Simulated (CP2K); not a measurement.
# 50Al₂O₃–50SiO₂ (mol %) glass: how the network is joined

A 50Al₂O₃–50SiO₂ (mol %) glass at 2.78 g/cm³. 80 atoms were melted at 4000 K with the pair potential of Pedone and co-workers (2006) and cooled to 300 K at 60 K/ps. After that cell and atoms were relaxed with PBE in CP2K, which took the density from 2.74 to 2.78 g/cm³.

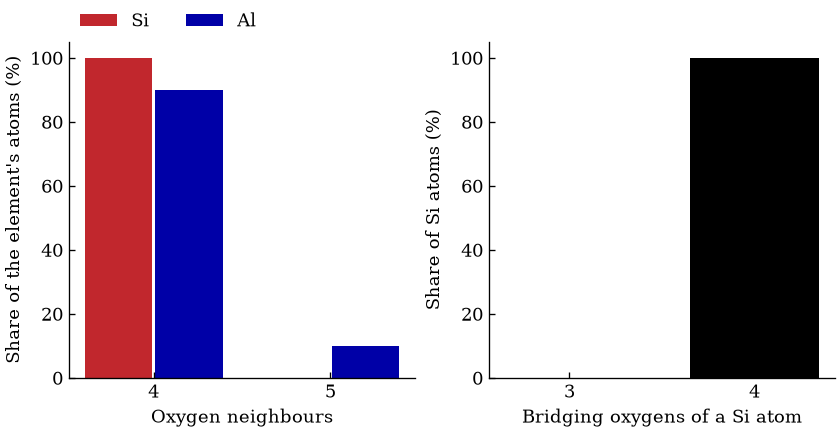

All 10 Si atoms have four oxygen neighbours. Of the 20 Al atoms 18 have four oxygen neighbours and 2 have five. An oxygen bridges where it is bound to two or more Si or Al atoms: all 50 oxygens do. On average a Si atom has 4.00 bridging oxygens. Of the 91 pairs of neighbouring units (each a Si or Al atom with its oxygens), 88 share a corner and 3 an edge.

Unless a measurement is named, the values are calculated.

Measured cost: 12 min on 8 MPI ranks of Intel Xeon 6975P-C (Granite Rapids), shared host (CP2K, relaxation, PBE, Al2SiO5, 80 atoms, k-mesh 1×1×1, basis DZVP-MOLOPT-SR-GTH).
